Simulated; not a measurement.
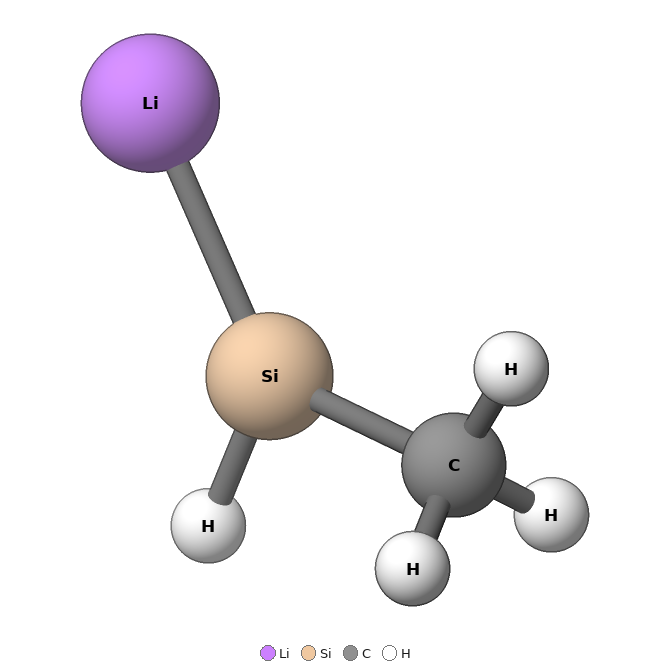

The species is neutral and a spin doublet. Computed geometry: PBE0-D4/def2-TZVP optimisation. No frequency run is at hand to confirm it as a minimum. Method: UKS PBE0-D4/def2-TZVPP.

Computed properties:

The species is CH4LiSi (`[Li][SiH]C`).
- HOMO energy (Kohn–Sham orbital): −3.93 eV
- ⟨S²⟩ of the determinant: 0.757
- dispersion correction: −9.1 kJ/mol

Timing: the PBE0-D4/def2-TZVPP run behind this (7 atoms in its input) took 2.9 s of wall time on 2 threads of Arm Neoverse V1. The host was shared with other jobs. The program was a development build.
